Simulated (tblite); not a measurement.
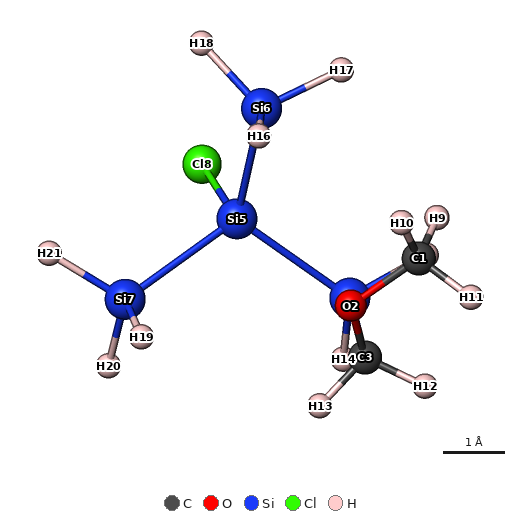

**Figure 1.** The structure (ball-and-stick view, seen at a tilt; atoms are numbered from 1 in the order of the input).

## C$_{2}$H$_{13}$ClOSi$_{4}$: frequency calculation

The run: frequency calculation of C$_{2}$H$_{13}$ClOSi$_{4}$. Method and program: GFN2-xTB harmonic vibrations, gas phase (tblite 0.8.0).

It belongs to a series of runs on one base structure; here: H on Si replaced by CH2OCH3.

### The input
```
{"job": {"kind": "ir", "xc": "GFN2-xTB", "basis": "xTB"}, "charge": 0, "multiplicity": 1}
C      2.369120     0.776826     0.168968
O      1.294313     0.227546     0.881050
C      1.263401    -1.200016     0.838788
Si     0.415501    -1.787639    -0.773922
Si    -1.301362    -0.204261    -0.933703
Si    -0.676163     1.950915    -1.630122
Si    -2.691932    -0.222829     0.961369
Cl    -2.506824    -0.934671    -2.507385
H      2.324263     0.524477    -0.896695
H      2.303509     1.856858     0.285508
H      3.327676     0.424864     0.570947
H      2.272940    -1.597925     0.980426
H      0.675252    -1.496441     1.709099
H      0.093632    -3.209194    -0.576284
H      1.423302    -1.813930    -1.851010
H     -0.243321     2.739225    -0.475244
H      0.429447     1.964641    -2.598268
H     -1.772745     2.689124    -2.264290
H     -1.970827     0.337013     2.104505
H     -3.121042    -1.572992     1.345815
H     -3.917060     0.565352     0.794721
```

The first line tells a small driver script what to run in tblite; the rest is the geometry in Å.

Hardware: 1 CPU thread, shared host.

Launched with:
```bash
OMP_NUM_THREADS=1 python <driver script> task.json out
```

### The program's output
```
mode    cm-1     km/mol
  1      -3.5      0.25
  2      46.1      0.18
  3      55.0      2.79
  4      63.5      0.32
  5      74.4      0.96
  6      83.0      1.08
  7     107.2      2.33
  8     112.7      9.30
  9     116.1     12.27
 10     122.4      6.91
 11     139.7      4.97
 12     202.4      2.59
 13     280.6     16.65
 14     298.3      0.85
 15     354.7      6.43
 16     389.5     60.84
 17     392.0      8.76
 18     399.2     21.51
 19     405.8      2.20
 20     417.5      1.09
 21     443.7      2.45
 22     474.2      0.42
 23     481.9      1.66
 24     551.6     15.13
 25     625.2    323.38
 26     716.6    108.73
 27     743.5   1026.08
 28     768.9    438.09
 29     789.5    195.28
 30     801.1     76.35
 31     807.8    143.90
 32     813.2    141.86
 33     822.2    150.47
 34     839.6    212.98
 35     949.0     12.02
 36    1094.2     38.79
 37    1132.8      6.45
 38    1140.5     17.67
 39    1251.1     31.64
 40    1279.0      9.33
 41    1410.4      0.35
 42    1466.7      0.47
 43    1470.5     10.55
 44    1489.9      3.09
 45    2140.4    238.14
 46    2189.6    115.63
 47    2196.5    265.06
 48    2213.2    293.39
 49    2226.4     33.16
 50    2233.3    423.86
 51    2249.2     76.76
 52    2261.5    453.54
 53    2897.9     86.32
 54    2910.7     48.15
 55    2923.4     40.98
 56    2963.7     28.72
 57    3027.0     13.62
```

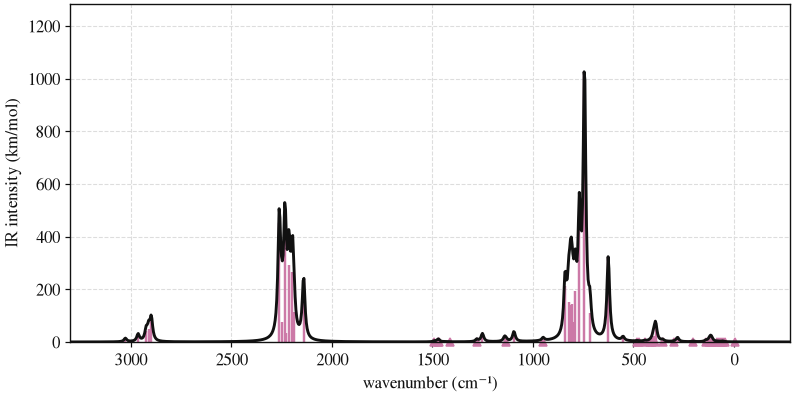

**Figure 2.** Harmonic infrared spectrum, unscaled: sticks (degenerate modes added up, dark ones marked on the axis) with a Lorentzian envelope of 16 cm⁻¹ full width, scaled to the tallest stick. 57 modes from 4i to 3027 cm⁻¹, none imaginary beyond the noise of the force constants (under 8i cm⁻¹). The strongest line is at 744 cm⁻¹ (1026 km/mol).

### Summary

| quantity | value |
| --- | --- |
| outcome | converged |
| total energy | −719.6097 eV |
| zero-point energy | 84.1390 kcal/mol |
| wall time | 1.5 s |
| peak memory | 0.18 GiB |

Hardware: one thread of Arm Neoverse V1. The machine was shared with other jobs.
